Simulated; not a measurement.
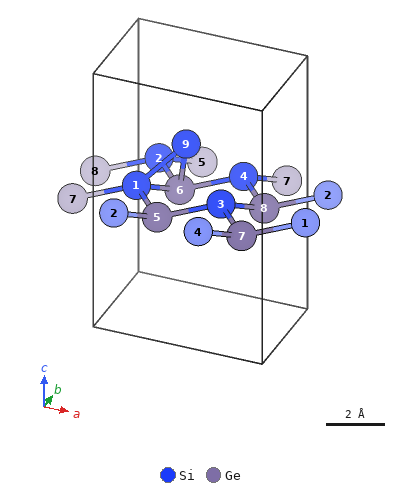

Fig. 1: The input geometry (ball-and-stick view of the cell of the calculation, with the vacuum cut short, seen slightly off an axis; neighbours outside the cell are drawn fainter; atoms are numbered from 1 in the order of the input). An atom can appear more than once, as a periodic image.

# Geometry relaxation of Ge4Si5 (part 1 of 3)

- system: Ge4Si5 (slab, 9 atoms in the cell)
- method: DFT PBE+D3(BJ), scalar-relativistic, plane waves, PAW, PAW set soft_1, spin-polarised

The input holds or restrains some coordinates. Forces given for the steps count only the free coordinates. Figures and captions count atoms from 1; the log counts them from 0 in places.

## Output
```
Engine: dft, x86_64-unknown-linux-gnu
Pseudopotentials: kind: paw
Pseudopotential: Si, paw, valence charge 4, recommended cutoff 420 eV (normal), [file]
Pseudopotential: Ge, paw, valence charge 14, recommended cutoff 420 eV (normal), [file]
Functional definition: PBE
  parameter kappa = 0.804
  parameter beta = 0.06672455060314922
  exchange = pbe_x(kappa = kappa, mu = beta*pi^2/3)
  correlation = pbe_c(beta = beta)
Crystal: 9 atoms, lattice volume = 856.662 Å³
Basis set: ecut = 420 eV, 16715 PW (Γ), exchange–correlation on 108×108×216 points (8 copies of the dense FFT grid, shifted against one another)
Bands: 48, of which v1, the nominal top of the filled ones, is band 38 counted from 1 (37 counted from 0)
Symmetry: 1 space group operations
k-points: 20 of 36 (time reversal used)
Non-local potential: Si, projectors of the file, l = 0: 2, l = 1: 2, l = 2: 1
Non-local potential: Ge, projectors of the file, l = 0: 2, l = 1: 2, l = 2: 3, l = 3: 1
PAW form: soft (Blöchl's): semilocal exchange-correlation on the pseudo side does not see the compensation charge
PAW one-centre angular grid: Si, 110 points (default); XC on 64 Gauss nodes
PAW one-centre angular grid: Ge, 590 points (default); XC on 64 Gauss nodes
Initial density: superposition of atomic densities (neutral atoms: chi_scale 0, normalization atom)
Starting moments: Σ|m| = 2 μB on 1 of 9 sites
Initial wavefunctions: pseudopotential atomic-orbital guess
Functional: x = pbe(κ = 0.804, μ = 0.2195149727645171), c = pbe(β = 0.06672455060314922)
SCF iter   1: F=—  HF=-20354.636512 eV  |F-HF|=—  |Δ(HF+E_count)|=         —  Δρ=1.04e-2 (↑9.86e-3 ↓1.04e-2)  dr2=3.38e0  dr2_m=2.02e-1  M=0.414 μB ∫|m|=0.832 μB  β_m=0.30  ethr=3.10e-3  p=0.000 e·Å  D=1.21e-6 V/Å  ΔV_dip=-0.00 eV  dr2_dipole=8.72e-5  V_vac-E_F(+/−)=5.60/5.60 eV  ⟨swp⟩=12.5  Hψ=10439  notcnv=0
efield: sawtooth ramp at fractional position 0.7931 (placed from the atoms, in the widest stretch of the axis that holds none; the zero of the levels goes with the place), width 0.0400; the density the first Hamiltonian is built on has a dipole p = 0.000 e·Å; the dipole correction subtracts the counter field D = 1.21e-6 V/Å, which shifts the + side's vacuum level by -0.00 eV against the − side's; the planar-averaged density in the ramp window peaks in size at 1.3e-6 e/Å³
preconditioner: auto → LDOS  [metal: Δε(μ)=0.028 eV  Ē_g=7.454 eV  σ=0.100 eV  W_gap=0.16  n_scr=92 (ndim 8)  ℏωp=7.6 eV  f_vac=0.652  D(μ)=4.09/eV (n_scr^D=10)]
spin=Collinear: LDOS preconditioning applied to the charge; magnetization (m = ρ↑ − ρ↓) channel mixes plain (no charge-response kernel on spin).
SCF iter   2: F=—  HF=-20354.303324 eV  |F-HF|=—  |Δ(HF+E_count)|=   3.33e-1  Δρ=7.48e-3 (↑6.92e-3 ↓7.48e-3)  dr2=1.56e0  dr2_m=1.25e-1  M=0.244 μB ∫|m|=0.718 μB  β_m=0.30  ethr=3.10e-3  p=-0.007 e·Å  D=-1.48e-3 V/Å  ΔV_dip=0.02 eV  dr2_dipole=1.70e-4  V_vac-E_F(+/−)=5.29/5.26 eV  ⟨swp⟩=2.0  Hψ=2505  notcnv=0  defer=85  κ⁻¹=1.0e0(r=1)
SCF iter   3: F=—  HF=-20354.032390 eV  |F-HF|=—  |Δ(HF+E_count)|=   2.71e-1  Δρ=3.46e-3 (↑3.23e-3 ↓3.46e-3)  dr2=7.85e-2  dr2_m=7.40e-2  M=0.159 μB ∫|m|=0.612 μB  β_m=0.30  ethr=2.05e-3  p=-0.033 e·Å  D=-6.92e-3 V/Å  ΔV_dip=0.11 eV  dr2_dipole=6.78e-4  V_vac-E_F(+/−)=4.66/4.55 eV  ⟨swp⟩=3.2  Hψ=3078  notcnv=0  defer=104  κ⁻¹=6.1e-3(r=2)
SCF iter   4: F=—  HF=-20354.117671 eV  |F-HF|=—  |Δ(HF+E_count)|=   8.53e-2  Δρ=2.59e-3 (↑2.35e-3 ↓2.59e-3)  dr2=1.86e-2  dr2_m=4.48e-2  M=0.112 μB ∫|m|=0.521 μB  β_m=0.30  ethr=1.03e-4  p=-0.045 e·Å  D=-9.40e-3 V/Å  ΔV_dip=0.15 eV  dr2_dipole=8.45e-5  V_vac-E_F(+/−)=4.63/4.48 eV  ⟨swp⟩=2.1  Hψ=3048  notcnv=0  defer=101  κ⁻¹=3.8e-3(r=3)
SCF iter   5: F=—  HF=-20354.167564 eV  |F-HF|=—  |Δ(HF+E_count)|=   4.99e-2  Δρ=1.96e-3 (↑1.83e-3 ↓1.96e-3)  dr2=4.97e-3  dr2_m=2.72e-2  M=0.083 μB ∫|m|=0.446 μB  β_m=0.30  ethr=2.45e-5  p=-0.049 e·Å  D=-1.04e-2 V/Å  ΔV_dip=0.17 eV  dr2_dipole=1.94e-5  V_vac-E_F(+/−)=4.57/4.41 eV  ⟨swp⟩=2.0  Hψ=2408  notcnv=0  defer=101  κ⁻¹=7.7e-4(r=4)
SCF iter   6: F=—  HF=-20354.198689 eV  |F-HF|=—  |Δ(HF+E_count)|=   3.11e-2  Δρ=1.48e-3 (↑1.45e-3 ↓1.48e-3)  dr2=4.97e-4  dr2_m=1.67e-2  M=0.063 μB ∫|m|=0.382 μB  β_m=0.30  ethr=6.54e-6  p=-0.051 e·Å  D=-1.07e-2 V/Å  ΔV_dip=0.17 eV  dr2_dipole=2.71e-6  V_vac-E_F(+/−)=4.54/4.37 eV  ⟨swp⟩=2.0  Hψ=2564  notcnv=0  defer=101  κ⁻¹=4.6e-5(r=5)
SCF iter   7: F=—  HF=-20354.216707 eV  |F-HF|=—  |Δ(HF+E_count)|=   1.80e-2  Δρ=1.15e-3 (↑1.15e-3 ↓1.15e-3)  dr2=6.43e-5  dr2_m=1.04e-2  M=0.048 μB ∫|m|=0.329 μB  β_m=0.35  ethr=6.54e-7  p=-0.052 e·Å  D=-1.11e-2 V/Å  ΔV_dip=0.18 eV  dr2_dipole=2.69e-6  V_vac-E_F(+/−)=4.54/4.36 eV  ⟨swp⟩=3.0  Hψ=2825  notcnv=0  defer=104
Mixer restart at iter 7: flushing history
spin-set hold released at iteration 7 (site moments contracting): the magnetisation degrees of freedom join the quasi-Newton model from the next iteration; the mixer history was flushed
SCF iter   8: F=—  HF=-20354.229523 eV  |F-HF|=—  |Δ(HF+E_count)|=   1.28e-2  Δρ=8.81e-4 (↑8.62e-4 ↓8.81e-4)  dr2=7.65e-5  dr2_m=5.96e-3  M=0.034 μB ∫|m|=0.277 μB  β_m=0.65  ethr=2.06e-8  p=-0.053 e·Å  D=-1.12e-2 V/Å  ΔV_dip=0.18 eV  dr2_dipole=7.00e-6  V_vac-E_F(+/−)=4.54/4.36 eV  ⟨swp⟩=30.9  Hψ=26223  notcnv=0
density mixer auto → msr1: a metal under ldos (density of states about μ 0.57 of a free-electron gas's, 92 screened modes)
SCF iter   9: F=—  HF=-20354.248316 eV  |F-HF|=—  |Δ(HF+E_count)|=   1.88e-2  Δρ=1.50e-4 (↑1.50e-4 ↓1.15e-4)  dr2=1.60e-4  dr2_m=1.32e-4  M=-0.003 μB ∫|m|=0.094 μB  β_m=0.77  ethr=8.46e-8  p=-0.059 e·Å  D=-1.24e-2 V/Å  ΔV_dip=0.20 eV  dr2_dipole=2.59e-5  V_vac-E_F(+/−)=4.56/4.36 eV  ⟨swp⟩=5.0  Hψ=4898  notcnv=0
SCF iter  10: F=—  HF=-20354.248796 eV  |F-HF|=—  |Δ(HF+E_count)|=   4.80e-4  Δρ=9.44e-5 (↑7.67e-5 ↓9.44e-5)  dr2=6.31e-5  dr2_m=5.57e-5  M=-0.002 μB ∫|m|=0.067 μB  β_m=0.89  ethr=8.46e-8  p=-0.055 e·Å  D=-1.17e-2 V/Å  ΔV_dip=0.19 eV  dr2_dipole=1.35e-5  V_vac-E_F(+/−)=4.55/4.37 eV  ⟨swp⟩=3.3  Hψ=3511  notcnv=0
SCF iter  11: F=—  HF=-20354.249102 eV  |F-HF|=—  |Δ(HF+E_count)|=   3.06e-4  Δρ=4.99e-5 (↑4.40e-5 ↓4.99e-5)  dr2=4.48e-5  dr2_m=1.48e-5  M=-0.001 μB ∫|m|=0.038 μB  β_m=0.85  ethr=8.31e-8  p=-0.057 e·Å  D=-1.21e-2 V/Å  ΔV_dip=0.19 eV  dr2_dipole=3.11e-6  V_vac-E_F(+/−)=4.56/4.36 eV  ⟨swp⟩=3.7  Hψ=3945  notcnv=0
SCF iter  12: F=—  HF=-20354.249174 eV  |F-HF|=—  |Δ(HF+E_count)|=   7.15e-5  Δρ=2.77e-5 (↑2.46e-5 ↓2.77e-5)  dr2=7.83e-6  dr2_m=5.08e-6  M=-0.001 μB ∫|m|=0.023 μB  β_m=0.92  ethr=2.06e-8  p=-0.056 e·Å  D=-1.19e-2 V/Å  ΔV_dip=0.19 eV  dr2_dipole=1.51e-6  V_vac-E_F(+/−)=4.56/4.37 eV  ⟨swp⟩=19.8  Hψ=19031  notcnv=0
SCF iter  13: F=—  HF=-20354.249206 eV  |F-HF|=—  |Δ(HF+E_count)|=   3.28e-5  Δρ=1.36e-5 (↑1.15e-5 ↓1.36e-5)  dr2=2.75e-6  dr2_m=1.04e-6  M=-0.000 μB ∫|m|=0.010 μB  β_m=0.87  ethr=1.03e-8  p=-0.057 e·Å  D=-1.20e-2 V/Å  ΔV_dip=0.19 eV  dr2_dipole=1.77e-8  V_vac-E_F(+/−)=4.56/4.36 eV  ⟨swp⟩=16.3  Hψ=19784  notcnv=0
SCF iter  14: F=—  HF=-20354.249212 eV  |F-HF|=—  |Δ(HF+E_count)|=   6.02e-6  Δρ=6.46e-6 (↑6.46e-6 ↓6.03e-6)  dr2=7.16e-7  dr2_m=2.69e-7  M=-0.000 μB ∫|m|=0.005 μB  β_m=0.86  ethr=3.62e-9  p=-0.057 e·Å  D=-1.20e-2 V/Å  ΔV_dip=0.19 eV  dr2_dipole=3.98e-11  V_vac-E_F(+/−)=4.56/4.36 eV  ⟨swp⟩=15.0  Hψ=16973  notcnv=0
SCF iter  15: F=—  HF=-20354.249214 eV  |F-HF|=—  |Δ(HF+E_count)|=   1.43e-6  Δρ=3.31e-6 (↑3.31e-6 ↓2.86e-6)  dr2=2.00e-7  dr2_m=6.04e-8  M=-0.000 μB ∫|m|=0.002 μB  β_m=0.78  ethr=9.42e-10  p=-0.057 e·Å  D=-1.20e-2 V/Å  ΔV_dip=0.19 eV  dr2_dipole=1.87e-11  V_vac-E_F(+/−)=4.56/4.36 eV  ⟨swp⟩=13.7  Hψ=16317  notcnv=0
SCF iter  16: F=—  HF=-20354.249214 eV  |F-HF|=—  |Δ(HF+E_count)|=   3.10e-7  Δρ=1.32e-6 (↑1.28e-6 ↓1.32e-6)  dr2=1.27e-8  dr2_m=1.22e-8  M=-0.000 μB ∫|m|=0.001 μB  β_m=0.79  ethr=2.63e-10  p=-0.057 e·Å  D=-1.20e-2 V/Å  ΔV_dip=0.19 eV  dr2_dipole=9.72e-11  V_vac-E_F(+/−)=4.56/4.36 eV  ⟨swp⟩=12.0  Hψ=13463  notcnv=0
SCF iter  17: F=-20354.249214 eV  HF=-20354.249214 eV  |F-HF|=6.21e-9  |Δ(HF+E_count)|=   6.57e-8  Δρ=5.82e-7 (↑5.76e-7 ↓5.82e-7)  dr2=1.63e-9  dr2_m=2.51e-9  M=-0.000 μB ∫|m|=0.000 μB  ethr=1.67e-11  p=-0.057 e·Å  D=-1.20e-2 V/Å  ΔV_dip=0.19 eV  dr2_dipole=1.61e-12  V_vac-E_F(+/−)=4.56/4.36 eV  ⟨swp⟩=10.9  Hψ=12587  notcnv=0
WARN: the starting moments were not kept: the SCF closed with an absolute magnetisation of 3.4e-4 μB, where they sum to 2 μB in size (1 site). That is at most 0.1 of that sum. Measured as dr2_m measures the in/out step, that magnetisation stands 3.2e-9 eV from none, at or under the dr2_threshold of 1.6e-5 eV: it is no larger than a step whose dr2_m would equal this threshold. The system may hold no moment; this SCF shows only that its start led to no more than that. To try another start: raise the starting moments (crystal.atoms[].spin, magnetization.per_species, magnetization.initial_magnetization, or on a non-collinear deck that types none of these the spinor_matrix: blocks that start its atoms; where the total moment is fixed, keep their sum and leave initial_magnetization as it is; typed ones take the place of any that the run laid by itself, positive ones on a crystal's lanthanoids without a Hubbard term where scf.initial_density.shell_occupations: [] is typed) or, if the notice of its spin-set hold's release reads "site moments contracting" or "site moments show no strong build", lengthen the hold (scf.mixing.spin_hold: { on: { confirm: 4 } }). Each may lead to a state that holds a moment. A second SCF, from the converged charge density, with the starting moments and any scf.initial_density.shell_occupations laid on it anew, would have followed, and was not run: the deck does not ask for one (magnetization.retry_lost_moments is false, the default). To let it run, set magnetization.retry_lost_moments: true and run the deck again, where that key's refused combinations let it; where memory then withholds it, that run's warning says so.
SCF 1 converged in 17 iterations: F = -20354.249214 eV  dr2 = 1.63e-9
  greatest PAW one-centre occupation: 0.998 electrons in one spin orbital (limit 2), on the Ge atom at site 4 (counted from 0), in its partial waves of l = 2
relax step   1: F+E_penalty+E_count = -20354.24921421 eV  Δ(F+E_penalty+E_count) = +0.000e0 eV  max|allowed force component| = 1.254e0 eV/Å  Δτ_max = 0.0000 Å  (17 SCF iters, dr2 threshold 1.56e-5 eV, accepted)
Initial density: handed on by an earlier stage of this run
Starting moments: Σ|m| = 2 μB on 1 of 9 sites; this step starts from the density that it was given
Initial wavefunctions: those handed on with the density
iter 1 solved again at ethr=8.28e-5 eV; its pass at ethr=3.10e-3 eV (dr2=6.30e-2 eV) is discarded
```

Cost: a run of the PBE+D3(BJ) relaxation behind this (9 atoms in its input) took 10 min of wall time on 2 threads of Intel Xeon Platinum 8259CL (Skylake/Cascade Lake), with a peak memory of 1.9 GiB. Command: `dft run input.yaml --threads 2 --pin off --max-ram 6144MiB --backend cpu --events-out ev --progress --plain --runs-dir out`. The host was shared, and the program was a development build.
